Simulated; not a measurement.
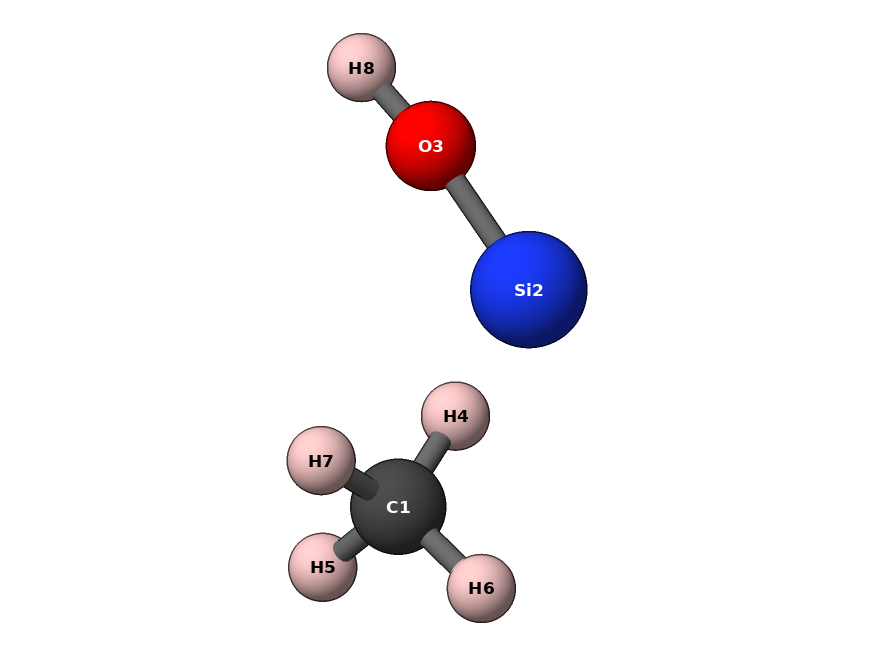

The questions are on Mulliken charges. The species has charge +1 and is a spin singlet. The geometry was computed by an optimisation with PBE0-D4/def2-TZVP. No frequency run is at hand to confirm it as a minimum. Level of theory: RKS PBE0-D4/def2-TZVP.

> Which atom carries the highest charge (most positive or least negative)?

Si2 (0.77 e).

> And the lowest?

C1 (−0.54 e).

List the Mulliken charges.

| atom | value (e) |
| --- | --- |
| C1 | −0.54 |
| Si2 | 0.77 |
| O3 | −0.38 |
| H4 | 0.16 |
| H5 | 0.22 |
| H6 | 0.20 |
| H7 | 0.16 |
| H8 | 0.40 |

Mulliken values depend strongly on the basis set and can even reverse the polarity of a bond.

Run time: the PBE0-D4/def2-TZVP run behind this (8 atoms in its input) took 17 s of wall time on 2 threads of Arm Neoverse V2. The host was shared, and the program was a development build.
